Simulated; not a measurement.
# Ho4Pd: a trial structure relaxed, part 2 of 4

Where does this trial cell of Ho4Pd go when cell and atoms are let free?

DFT PBE, scalar-relativistic, plane waves, PAW; 4f electrons in the core of a trivalent norm-conserving potential. Earlier steps stand in the parts before.

**3. A loose first relaxation**

The input, input.yaml:

```yaml
crystal:
  lattice:
    - [0.0, 3.80362755, 3.80362755]
    - [3.80362755, 0.0, 3.80362755]
    - [3.80362755, 3.80362755, 0.0]
  atoms:
    - { symbol: Ho, position: [0.64062043, 0.64062043, 0.64062043] }
    - { symbol: Ho, position: [0.64062043, 0.64062043, 0.07813871] }
    - { symbol: Ho, position: [0.64062043, 0.07813871, 0.64062043] }
    - { symbol: Ho, position: [0.07813871, 0.64062043, 0.64062043] }
    - { symbol: Pd, position: [0.25, 0.25, 0.25] }
basis:
  ecutwfc: 690
kpoints:
  mp_grid: { grid: [4, 4, 4] }
hamiltonian:
  xc: pbe
  pseudopotentials:
    kind: paw
    paw: { Ho: "pseudopotentials/pbe/nc/lanthanide_3plus/Ho.nc.paw" }
scf:
  occupations: { method: gaussian, width: 0.1 }
  lower_state_search: "off"
output:
  forces: true
  stress: true
  eigenvalues: true
relax:
  adjacent_minimum: "off"
  f_tol: 0.04
  max_steps: 70
  cell: { stress_tol: 0.4 }
```

Command:

```console
$ dft run input.yaml --threads 1 --pin off --max-ram 2560MiB --backend cpu --events-out ev --progress --plain --runs-dir out
```

Log:

```text
Warning: RAYON_NUM_THREADS=1 ignored (pool sized by the plan → 1); use --threads N
Ho: read from a norm-conserving record beside PAW files; such a site has no one-centre terms, and under a hybrid no exact exchange with its core (scaled_semilocal), whatever hamiltonian.pseudopotentials.frozen_core_exchange says
Engine: dft, aarch64-unknown-linux-gnu
Pseudopotentials: kind: paw
Pseudopotential: Ho, nc, valence charge 11, recommended cutoff 680.284656 eV (normal), <dir>
Pseudopotential: Pd, paw, valence charge 18, recommended cutoff 420 eV (normal), Pd.paw
Functional definition: PBE
  parameter kappa = 0.804
  parameter beta = 0.06672455060314922
  exchange = pbe_x(kappa = kappa, mu = beta*pi^2/3)
  correlation = pbe_c(beta = beta)
Crystal: 5 atoms, lattice volume = 110.059 Å³
Basis set: ecut = 690 eV, 4573 PW (Γ), exchange–correlation on 96×96×96 points (8 copies of the dense FFT grid, shifted against one another)
Bands: 38, of which v1, the nominal top of the filled ones, is band 31 counted from 1 (30 counted from 0)
Symmetry: 24 space group operations
Space group: F-43m (ITA 216), of the structure as read, at distance tolerance 4.8e-5 Å
k-points: 8 of 64 (time reversal used)
Non-local potential: Ho, projectors of the file, l = 0: 2, l = 1: 2, l = 2: 2, l = 3: 1
Non-local potential: Pd, projectors of the file, l = 0: 2, l = 1: 2, l = 2: 2, l = 3: 1
PAW form: soft (Blöchl's): semilocal exchange-correlation on the pseudo side does not see the compensation charge
PAW one-centre angular grid: Pd, 590 points (default); XC on 64 Gauss nodes
Initial density: superposition of atomic densities (chi_scale 0.1, normalization cell, long waves kept (reshape's long-wave potential 0.00 eV rms))
Initial wavefunctions: pseudopotential atomic-orbital guess
Functional: x = pbe(κ = 0.804, μ = 0.2195149727645171), c = pbe(β = 0.06672455060314922)
SCF iter   1: F=—  HF=-11841.471169 eV  |F-HF|=—  |Δ(HF+E_count)|=         —  Δρ=4.69e-1  dr2=6.35e2  ethr=3.10e-3  ⟨swp⟩=6.8  Hψ=1424  notcnv=0
preconditioner: auto → Kerker (q_TF=auto, 2.479 Å⁻¹)  [metal: Δε(μ)=0.155 eV  Ē_g=4.535 eV  σ=0.100 eV  W_gap=0.50  n_scr=26 (ndim 8)  ℏωp=16.6 eV  f_vac=0.000  D(μ)=5.60/eV (n_scr^D=58)]
SCF iter   2: F=—  HF=-11781.190481 eV  |F-HF|=—  |Δ(HF+E_count)|=    6.03e1  Δρ=2.32e-1  dr2=6.15e1  ethr=3.10e-3  ⟨swp⟩=6.5  Hψ=1631  notcnv=0  defer=11
SCF iter   3: F=—  HF=-11768.794341 eV  |F-HF|=—  |Δ(HF+E_count)|=    1.24e1  Δρ=9.64e-2  dr2=1.31e1  ethr=3.10e-3  ⟨swp⟩=4.8  Hψ=819  notcnv=0  defer=11
SCF iter   4: F=—  HF=-11766.747501 eV  |F-HF|=—  |Δ(HF+E_count)|=    2.05e0  Δρ=3.73e-2  dr2=2.69e0  ethr=3.10e-3  ⟨swp⟩=4.6  Hψ=809  notcnv=0  defer=11
SCF iter   5: F=—  HF=-11766.468308 eV  |F-HF|=—  |Δ(HF+E_count)|=   2.79e-1  Δρ=8.04e-3  dr2=1.19e-1  ethr=3.10e-3  ⟨swp⟩=3.1  Hψ=503  notcnv=0  defer=6
SCF iter   6: F=—  HF=-11766.440386 eV  |F-HF|=—  |Δ(HF+E_count)|=   2.79e-2  Δρ=2.04e-3  dr2=1.20e-2  ethr=1.92e-4  ⟨swp⟩=2.1  Hψ=472  notcnv=0  defer=7
SCF iter   7: F=—  HF=-11766.438123 eV  |F-HF|=—  |Δ(HF+E_count)|=   2.26e-3  Δρ=8.90e-4  dr2=1.66e-3  ethr=1.94e-5  ⟨swp⟩=2.1  Hψ=392  notcnv=0  defer=7
SCF iter   8: F=—  HF=-11766.437952 eV  |F-HF|=—  |Δ(HF+E_count)|=   1.71e-4  Δρ=3.05e-4  dr2=1.55e-4  ethr=2.68e-6  ⟨swp⟩=2.1  Hψ=431  notcnv=0  defer=7
SCF iter   9: F=—  HF=-11766.437949 eV  |F-HF|=—  |Δ(HF+E_count)|=   3.92e-6  Δρ=5.27e-5  dr2=5.08e-6  ethr=2.49e-7  ⟨swp⟩=2.1  Hψ=449  notcnv=0  defer=7
SCF iter  10: F=—  HF=-11766.437819 eV  |F-HF|=—  |Δ(HF+E_count)|=   1.30e-4  Δρ=1.50e-5  dr2=5.55e-7  ethr=8.19e-9  ⟨swp⟩=2.6  Hψ=529  notcnv=0  defer=7
SCF iter  11: F=-11766.437819 eV  HF=-11766.437819 eV  |F-HF|=6.92e-8  |Δ(HF+E_count)|=   2.10e-8  Δρ=6.52e-6  dr2=8.20e-8  ethr=1.61e-10  ⟨swp⟩=17.1  Hψ=2010  notcnv=0
SCF 1 converged in 11 iterations: F = -11766.437819 eV  dr2 = 8.20e-8
relax step   1: F+E_penalty+E_count = -11766.43781887 eV  Δ(F+E_penalty+E_count) = +0.000e0 eV  max|allowed force component| = 5.353e0 eV/Å  Δτ_max = 0.0000 Å  P = +31.383 GPa  Ω = 110.059 Å³  (11 SCF iters, dr2 threshold 1.00e-7 eV, accepted)
Crystal: 5 atoms, lattice volume = 126.934 Å³
Basis set: ecut = 690 eV, 5161 PW (Γ), exchange–correlation on 96×96×96 points (8 copies of the dense FFT grid, shifted against one another)
Initial density: handed on by an earlier stage of this run
Initial wavefunctions: those handed on with the density
SCF iter   1: F=—  HF=-11774.743166 eV  |F-HF|=—  |Δ(HF+E_count)|=         —  Δρ=5.73e-2  dr2=1.41e1  ethr=3.10e-3  ⟨swp⟩=8.5  Hψ=1440  notcnv=0
preconditioner: auto → LDOS  [metal: Δε(μ)=0.021 eV  Ē_g=4.171 eV  σ=0.100 eV  W_gap=0.12  n_scr=26 (ndim 8)  ℏωp=15.5 eV  f_vac=0.013  D(μ)=7.40/eV (n_scr^D=64)  β→1.0]
SCF iter   2: F=—  HF=-11779.809149 eV  |F-HF|=—  |Δ(HF+E_count)|=    5.07e0  Δρ=2.56e-1  dr2=1.76e2  ethr=3.10e-3  ⟨swp⟩=4.9  Hψ=821  notcnv=0  defer=13  recentre
preconditioner: auto → Kerker (q_TF=auto, 2.421 Å⁻¹)  [metal: Δε(μ)=0.038 eV  Ē_g=2.683 eV  σ=0.100 eV  W_gap=0.21  n_scr=26 (ndim 8)  ℏωp=15.5 eV  f_vac=0.006  D(μ)=12.13/eV (n_scr^D=168)  β→0.5]
SCF iter   3: F=—  HF=-11773.321866 eV  |F-HF|=—  |Δ(HF+E_count)|=    6.49e0  Δρ=4.33e-2  dr2=7.78e0  ethr=3.10e-3  ⟨swp⟩=3.9  Hψ=827  notcnv=0  defer=9
SCF iter   4: F=—  HF=-11772.146753 eV  |F-HF|=—  |Δ(HF+E_count)|=    1.18e0  Δρ=1.81e-2  dr2=1.42e0  ethr=3.10e-3  ⟨swp⟩=3.0  Hψ=477  notcnv=0  defer=11
SCF iter   5: F=—  HF=-11772.008705 eV  |F-HF|=—  |Δ(HF+E_count)|=   1.38e-1  Δρ=1.52e-2  dr2=6.46e-1  ethr=2.29e-3  ⟨swp⟩=3.0  Hψ=484  notcnv=0  defer=12
SCF iter   6: F=—  HF=-11771.970866 eV  |F-HF|=—  |Δ(HF+E_count)|=   3.78e-2  Δρ=7.99e-3  dr2=2.00e-1  ethr=1.04e-3  ⟨swp⟩=2.2  Hψ=417  notcnv=0  defer=10
SCF iter   7: F=—  HF=-11771.950745 eV  |F-HF|=—  |Δ(HF+E_count)|=   2.01e-2  Δρ=3.47e-3  dr2=3.83e-2  ethr=3.23e-4  ⟨swp⟩=1.6  Hψ=346  notcnv=0  defer=10
SCF iter   8: F=—  HF=-11771.945770 eV  |F-HF|=—  |Δ(HF+E_count)|=   4.98e-3  Δρ=1.22e-3  dr2=4.41e-3  ethr=6.18e-5  ⟨swp⟩=1.8  Hψ=356  notcnv=0  defer=10
SCF iter   9: F=—  HF=-11771.945273 eV  |F-HF|=—  |Δ(HF+E_count)|=   4.97e-4  Δρ=9.93e-5  dr2=3.07e-5  ethr=7.11e-6  ⟨swp⟩=2.1  Hψ=424  notcnv=0  defer=10
SCF iter  10: F=—  HF=-11771.945150 eV  |F-HF|=—  |Δ(HF+E_count)|=   1.23e-4  Δρ=3.14e-5  dr2=3.45e-6  ethr=4.96e-8  ⟨swp⟩=2.8  Hψ=473  notcnv=0  defer=10
SCF iter  11: F=-11771.945150 eV  HF=-11771.945150 eV  |F-HF|=1.54e-7  |Δ(HF+E_count)|=   1.54e-7  Δρ=1.30e-5  dr2=3.95e-7  ethr=8.06e-10  ⟨swp⟩=12.6  Hψ=1974  notcnv=0
SCF 2 converged in 11 iterations: F = -11771.945150 eV  dr2 = 3.95e-7
relax step   2: F+E_penalty+E_count = -11771.94514988 eV  Δ(F+E_penalty+E_count) = -5.507e0 eV  max|allowed force component| = 1.910e0 eV/Å  Δτ_max = 0.1344 Å  P = +14.108 GPa  Ω = 126.934 Å³  energy of the carried Pulay correction = -1.137e-3 eV  (11 SCF iters, dr2 threshold 5.00e-7 eV, accepted)
Crystal: 5 atoms, lattice volume = 145.550 Å³
Basis set: ecut = 690 eV, 5961 PW (Γ), exchange–correlation on 96×96×96 points (8 copies of the dense FFT grid, shifted against one another)
SCF iter   1: F=—  HF=-11774.836220 eV  |F-HF|=—  |Δ(HF+E_count)|=         —  Δρ=3.90e-2  dr2=7.23e0  ethr=3.10e-3  ⟨swp⟩=9.9  Hψ=1569  notcnv=0
preconditioner: auto → LDOS  [insulator: Δε(μ)=0.141 eV  Ē_g=3.635 eV  σ=0.100 eV  W_gap=0.62  n_scr=26 (ndim 8)  ℏωp=14.4 eV  f_vac=0.021  D(μ)=5.69/eV (n_scr^D=58)  ε∞_Penn≈16.8  β→1.0]
SCF iter   2: F=—  HF=-11780.621894 eV  |F-HF|=—  |Δ(HF+E_count)|=    5.79e0  Δρ=2.42e-1  dr2=1.88e2  ethr=3.10e-3  ⟨swp⟩=4.6  Hψ=773  notcnv=0  defer=15  recentre
SCF iter   3: F=—  HF=-11774.306081 eV  |F-HF|=—  |Δ(HF+E_count)|=    6.32e0  Δρ=3.24e-2  dr2=4.41e0  ethr=3.10e-3  ⟨swp⟩=3.2  Hψ=785  notcnv=0  defer=4
SCF iter   4: F=—  HF=-11773.790755 eV  |F-HF|=—  |Δ(HF+E_count)|=   5.15e-1  Δρ=1.65e-2  dr2=1.37e0  ethr=3.10e-3  ⟨swp⟩=1.8  Hψ=381  notcnv=0  defer=7
SCF iter   5: F=—  HF=-11773.586503 eV  |F-HF|=—  |Δ(HF+E_count)|=   2.04e-1  Δρ=3.59e-3  dr2=1.90e-2  ethr=2.21e-3  ⟨swp⟩=2.6  Hψ=432  notcnv=0  defer=8
SCF iter   6: F=—  HF=-11773.602694 eV  |F-HF|=—  |Δ(HF+E_count)|=   1.62e-2  Δρ=5.13e-3  dr2=8.89e-2  ethr=3.07e-5  ⟨swp⟩=2.4  Hψ=578  notcnv=0  defer=6
SCF iter   7: F=—  HF=-11773.593328 eV  |F-HF|=—  |Δ(HF+E_count)|=   9.37e-3  Δρ=1.54e-3  dr2=9.28e-3  ethr=3.07e-5  ⟨swp⟩=2.0  Hψ=385  notcnv=0  defer=6
SCF iter   8: F=—  HF=-11773.592739 eV  |F-HF|=—  |Δ(HF+E_count)|=   5.90e-4  Δρ=9.92e-4  dr2=3.69e-3  ethr=1.50e-5  ⟨swp⟩=1.0  Hψ=298  notcnv=0  defer=6
SCF iter   9: F=—  HF=-11773.592454 eV  |F-HF|=—  |Δ(HF+E_count)|=   2.84e-4  Δρ=5.36e-4  dr2=1.07e-3  ethr=5.95e-6  ⟨swp⟩=1.4  Hψ=304  notcnv=0  defer=6
SCF iter  10: F=—  HF=-11773.592349 eV  |F-HF|=—  |Δ(HF+E_count)|=   1.06e-4  Δρ=3.98e-5  dr2=2.10e-6  ethr=1.73e-6  ⟨swp⟩=2.0  Hψ=430  notcnv=0  defer=6
SCF iter  11: F=—  HF=-11773.592195 eV  |F-HF|=—  |Δ(HF+E_count)|=   1.54e-4  Δρ=2.48e-5  dr2=1.47e-6  ethr=8.06e-10  ⟨swp⟩=14.6  Hψ=1923  notcnv=0
SCF iter  12: F=-11773.592195 eV  HF=-11773.592195 eV  |F-HF|=5.82e-8  |Δ(HF+E_count)|=   4.15e-8  Δρ=7.57e-6  dr2=1.14e-7  ethr=8.06e-10  ⟨swp⟩=4.0  Hψ=1265  notcnv=0
SCF 3 converged in 12 iterations: F = -11773.592195 eV  dr2 = 1.14e-7
relax step   3: F+E_penalty+E_count = -11773.59219461 eV  Δ(F+E_penalty+E_count) = -1.647e0 eV  max|allowed force component| = 5.072e-1 eV/Å  Δτ_max = 0.0615 Å  P = +5.541 GPa  Ω = 145.550 Å³  energy of the carried Pulay correction = -2.218e-3 eV  (12 SCF iters, dr2 threshold 5.00e-7 eV, accepted)
[... 16 lines left out ...]
relax step   4: F+E_penalty+E_count = -11773.95003842 eV  Δ(F+E_penalty+E_count) = -3.578e-1 eV  max|allowed force component| = 1.763e-2 eV/Å  Δτ_max = 0.0232 Å  P = +1.310 GPa  Ω = 160.855 Å³  energy of the carried Pulay correction = -2.998e-3 eV  (12 SCF iters, dr2 threshold 5.00e-7 eV, accepted)
[... 13 lines left out ...]
relax step   5: F+E_penalty+E_count = -11773.97398995 eV  Δ(F+E_penalty+E_count) = -2.395e-2 eV  max|allowed force component| = 7.390e-3 eV/Å  Δτ_max = 0.0010 Å  P = +0.144 GPa  Ω = 166.239 Å³  energy of the carried Pulay correction = -3.252e-3 eV  (8 SCF iters, dr2 threshold 5.00e-7 eV, accepted)
[... 11 lines left out ...]
relax step   6: F+E_penalty+E_count = -11774.10013216 eV  Δ(F+E_penalty+E_count) = -1.261e-1 eV  max|allowed force component| = 7.190e-3 eV/Å  Δτ_max = 0.0000 Å  P = +1.193 GPa  Ω = 166.239 Å³  stress off target by 1.19e0 GPa  SCF on the basis re-selected at this cell (its energy is not comparable with the rows above)  (6 SCF iters)
[... 14 lines left out ...]
relax step   7: F+E_penalty+E_count = -11774.12563241 eV  Δ(F+E_penalty+E_count) = -2.550e-2 eV  max|allowed force component| = 2.207e-3 eV/Å  Δτ_max = 0.0007 Å  P = +0.250 GPa  Ω = 172.027 Å³  energy of the carried Pulay correction = -2.964e-4 eV  (8 SCF iters, dr2 threshold 5.00e-7 eV, accepted)
iter 1 solved again at ethr=7.04e-7 eV; its pass at ethr=3.10e-3 eV (dr2=4.37e-4 eV) is discarded
SCF iter   1: F=—  HF=-11774.126036 eV  |F-HF|=—  |Δ(HF+E_count)|=         —  Δρ=3.33e-5  dr2=2.43e-7  ethr=7.04e-7  ⟨swp⟩=4.1  Hψ=2402  notcnv=0
eigensolver tolerance schedule: the retry pair's looser diagonalisation over-reported the residual by 1792.97 of it (diagonalisation noise at 0.69 of the residual, at the tolerance the schedule requests for it); recorded, not acted on — ethr = c·dr2/N_el stays at c = 1.0e-1
preconditioner: auto → LDOS  [metal: Δε(μ)=0.049 eV  Ē_g=2.526 eV  σ=0.100 eV  W_gap=0.27  n_scr=26 (ndim 8)  ℏωp=13.3 eV  f_vac=0.027  D(μ)=8.39/eV (n_scr^D=64)  β→1.0]
SCF iter   2: F=—  HF=-11774.125975 eV  |F-HF|=—  |Δ(HF+E_count)|=   6.13e-5  Δρ=2.44e-5  dr2=1.55e-6  ethr=3.92e-10  ⟨swp⟩=3.6  Hψ=765  notcnv=0
SCF iter   3: F=—  HF=-11774.125974 eV  |F-HF|=—  |Δ(HF+E_count)|=   1.63e-7  Δρ=7.65e-6  dr2=1.74e-7  ethr=3.92e-10  ⟨swp⟩=2.5  Hψ=562  notcnv=0
SCF iter   4: F=—  HF=-11774.125974 eV  |F-HF|=—  |Δ(HF+E_count)|=   1.74e-8  Δρ=2.19e-6  dr2=1.54e-8  ethr=2.80e-10  ⟨swp⟩=2.0  Hψ=326  notcnv=0
SCF iter   5: F=-11774.125974 eV  HF=-11774.125974 eV  |F-HF|=2.75e-10  |Δ(HF+E_count)|=   1.54e-9  Δρ=3.39e-7  dr2=3.67e-10  ethr=5.16e-12  ⟨swp⟩=8.9  Hψ=1603  notcnv=0
SCF 8 converged in 5 iterations: F = -11774.125974 eV  dr2 = 3.67e-10
relax step   8: F+E_penalty+E_count = -11774.12597442 eV  Δ(F+E_penalty+E_count) = -3.420e-4 eV  max|allowed force component| = 2.189e-3 eV/Å  Δτ_max = 0.0000 Å  P = +0.253 GPa  Ω = 172.027 Å³  stress off target by 2.53e-1 GPa  SCF on the basis re-selected at this cell (its energy is not comparable with the rows above)  (5 SCF iters)
basis re-selected at this cell: Δ(F+E_penalty+E_count) = -3.420e-4 eV, ΔP = +0.002 GPa vs the last step (what re-selecting the basis moved, of the pressure what is left beyond the Pulay correction that the steps carried, after the strain that the cell walked since its last selection, with what the two solves' SCF thresholds leave and, on support functions, any second-order correction that the steps lacked; it is no measure of the basis error at this ecutwfc). This SCF's stress stands 2.53e-1 GPa from its target on what of the cell is left free (relax.cell.stress_tol is 4.00e-1 GPa) and its largest allowed force component is 2.19e-3 eV/Å (relax.f_tol is 4.00e-2 eV/Å): within both
SCF converged after 5 iterations
Free energy (F): -11774.125974 eV
Harris-Foulkes:  -11774.125974 eV  (|F-HF|=2.75e-10)
Internal energy: -11774.084039 eV  (E = F + TS)
E sigma→0 (E₀):  -11774.105007 eV
Entropy (-TS):   -0.041935 eV (-8.387 meV/atom)
Fermi energy:    8.186718 eV
--- Per-component energies (eV) ---
  E_band       = -958.317849
  E_kinetic    = 1697.915703
  E_local      = -6101.982578  (includes V_loc(G=0)·N_el)
  E_nonlocal   = 275.688712
  E_hartree    = 2261.962041
  E_xc         = -1372.158645
  E_vxc        = -1023.315580  (∫ρ·V_xc dr)
  E_paw        = -3750.814312  (= ΣΔE_a)
  E_vpaw       = -330.547623  (= ΣTr[D̂ρ^β])
  E_aug_tail   = 0.000017  (compensation charges beyond the density's cutoff)
  E_ewald      = -4784.694977
  E_smearing   = -0.041935  (= −TS)
  E_closure    = -0.000000  (closes the sum)
  Σ components = -11774.125974   (vs F -11774.125974, Δ=0.00e0)
--- Forces (eV/Å), atoms counted from 1 ---
  atom   1  Ho     0.00218875     0.00218875     0.00218875
  atom   2  Ho    -0.00218875    -0.00218875     0.00218875
  atom   3  Ho    -0.00218875     0.00218875    -0.00218875
  atom   4  Ho     0.00218875    -0.00218875    -0.00218875
  atom   5  Pd     0.00000000     0.00000000     0.00000000
  max |Σ_I F_I| component: 6.81e-17 eV/Å
--- Stress (GPa, compression-positive) ---
        0.252595      -0.000000      -0.000000
       -0.000000       0.252595       0.000000
       -0.000000       0.000000       0.252595
  P = ⅓ Tr σ = 0.2526 GPa (2.526 kbar)
--- Band table (eV; the first three rows and the last of 8) ---
  k-point 0: bands = ["-75.1927", "-41.1461", "-40.9980", "-40.9980", "-40.9980", "-40.9175", "-40.9175", "-40.9175", "-16.8988", "-16.3136", "-16.3136", "-16.3136", "-16.1333", "-16.1333", "-15.5990", "-15.5990", "-15.5990", "-15.3069", "-15.3069", "-15.3069", "3.5314", "5.6992", "6.3063", "6.3063", "6.3063", "6.5657", "6.5657", "7.2446", "7.2446", "7.2446", "7.8616", "7.8616", "7.8616", "8.6554", "8.6554", "11.0231", "11.2197", "11.2197"]
  k-point 1: bands = ["-75.1927", "-41.1310", "-41.0136", "-40.9980", "-40.9980", "-40.9175", "-40.9175", "-40.9173", "-16.7769", "-16.2652", "-16.2629", "-16.2629", "-16.0923", "-16.0923", "-15.6802", "-15.6802", "-15.5989", "-15.5174", "-15.3297", "-15.3297", "4.0331", "5.9746", "6.3420", "6.3420", "6.3549", "6.5563", "6.5563", "7.1770", "7.5314", "7.5314", "7.6455", "8.1999", "8.1999", "8.8991", "8.8991", "10.1792", "10.5711", "10.5711"]
  k-point 2: bands = ["-75.1927", "-41.1102", "-41.0350", "-40.9981", "-40.9981", "-40.9175", "-40.9175", "-40.9172", "-16.6478", "-16.2281", "-16.2281", "-16.0574", "-15.9399", "-15.9399", "-15.8940", "-15.8633", "-15.8633", "-15.5988", "-15.3461", "-15.3461", "4.8251", "5.8826", "6.3455", "6.3743", "6.3743", "6.5335", "6.5335", "7.1865", "7.8718", "7.8718", "7.9786", "8.8017", "8.8017", "9.1271", "9.2768", "9.2768", "9.7214", "10.1483"]
  k-point 7: bands = ["-75.1927", "-41.0802", "-41.0654", "-40.9982", "-40.9981", "-40.9174", "-40.9173", "-40.9172", "-16.3737", "-16.3225", "-16.1534", "-16.1391", "-15.9605", "-15.9441", "-15.9078", "-15.9008", "-15.7105", "-15.7070", "-15.4389", "-15.4376", "5.8712", "5.9250", "6.2181", "6.4036", "6.5000", "6.5044", "6.8673", "6.9076", "7.4694", "8.3159", "8.5297", "8.5368", "8.5506", "8.7103", "8.8992", "9.5615", "9.7791", "9.7945"]
--- Relaxed structure (6 steps of the walk, 6 accepted, 2 SCFs on fresh bases) ---
  F+E_penalty+E_count = -11774.12597442 eV   max|allowed force component| = 2.189e-3 eV/Å   (the final SCF, on the basis selected at the relaxed cell)
  cell:  # Å, volume = 172.0271 Å³
    - [4.566727184482671e-33, 4.4142369176838505, 4.4142369176838505]
    - [4.4142369176838505, 6.184507804927021e-33, 4.4142369176838505]
    - [4.4142369176838505, 4.4142369176838505, 8.031580166851671e-33]
  atoms:
    - { symbol: Ho, position: [0.6239639487552783, 0.6239639487552783, 0.6239639487552783] }
    - { symbol: Ho, position: [0.6239639487552783, 0.6239639487552783, 0.12810815373416584] }
    - { symbol: Ho, position: [0.6239639487552783, 0.12810815373416584, 0.6239639487552784] }
    - { symbol: Ho, position: [0.12810815373416584, 0.6239639487552783, 0.6239639487552784] }
    - { symbol: Pd, position: [0.25, 0.25, 0.25] }
```

It took 70 s on 1 thread of Arm Neoverse V1, shared host; peak memory 0.46 GiB.

Step by step:

| step | energy from step 1 (eV/cell) | largest force component (eV/Å) | pressure (GPa) | volume (Å³) |
| --- | --- | --- | --- | --- |
| 1 | 0.0000 | 5.3534 | 31.38 | 110.06 |
| 2 | -5.5073 | 1.9099 | 14.11 | 126.93 |
| 3 | -7.1544 | 0.5072 | 5.54 | 145.55 |
| 4 | -7.5122 | 0.0176 | 1.31 | 160.86 |
| 5 | -7.5362 | 0.0074 | 0.14 | 166.24 |
| 6 | -7.6623 | 0.0072 | 1.19 | 166.24 |
| 7 | -7.6878 | 0.0022 | 0.25 | 172.03 |
| 8 | -7.6882 | 0.0022 | 0.25 | 172.03 |

Step 1 is the start. Steps 6, 8 each repeat the geometry before them on a plane-wave basis chosen anew, so the energy can jump there without any move.

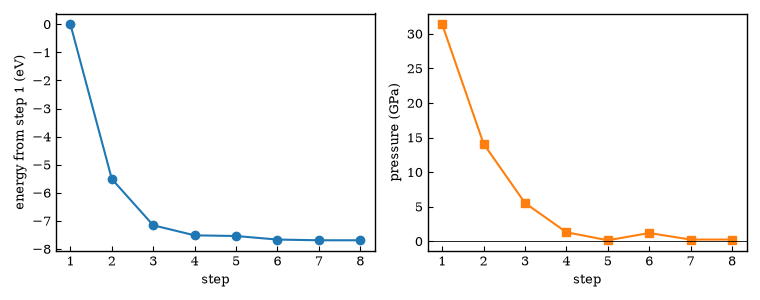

Energy and pressure along the relaxation.

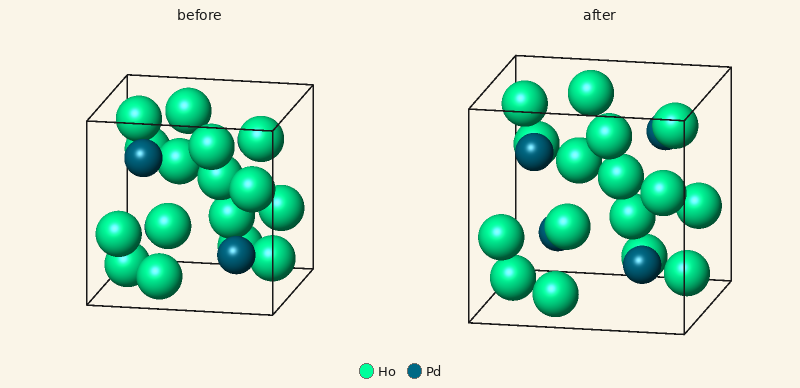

The structure before (left) and after (right) the relaxation, drawn at the same scale.

Lengths and angles in the start's conventional setting:

|  | before | after | change |
| --- | --- | --- | --- |
| a (Å) | 7.607 | 8.828 | +16.1 % |
| b (Å) | 7.607 | 8.828 | +16.1 % |
| c (Å) | 7.607 | 8.828 | +16.1 % |
| volume (Å³/atom) | 22.01 | 34.41 | +56.3 % |
| shortest distance (Å) | 2.353 | 3.095 | +31.5 % |
| space group (0.01 Å) | F-43m | F-43m | same |

The run keeps the 24 symmetry operations of the start, so it could not have lowered the symmetry.

(Part 2 of 4 ends here.)
